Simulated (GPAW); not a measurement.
# Eigenchannels: H₂ in line between two Bi chains

The transmission of H₂ in line between two Bi chains is taken apart here into eigenchannels, independent ways through the junction (PBE in GPAW, DZP basis). They are numbered by size at each energy, so that one number can stand for different waves at different energies. The atoms stand where they were built, without relaxation. Spin–orbit coupling is left out, which changes the bands of Bi strongly. Both spins are treated alike.

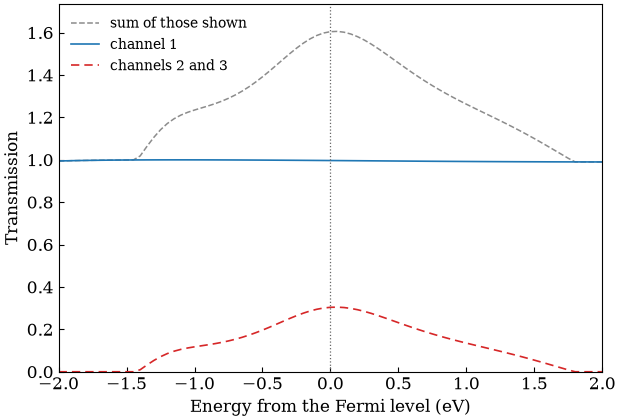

At the Fermi level channel 1, channel 2 and channel 3 pass 1.00, 0.30 and 0.30 of an electron wave for each spin; at low temperature one of them carries about 60 % of the current. In this window channel 2 passes more than a tenth only between −1.10 and 1.20 eV. The leads are straight, evenly spaced chains, which a free chain of such atoms needn't be.

Unless a measurement is named, the values are calculated.

Run time: 50 s on 1 thread of Arm Neoverse N1, shared host (GPAW, transmission, PBE, LCAO, Bi4H, 10 atoms, k-mesh 1×1×3, basis dzp, transverse mesh 1×1).
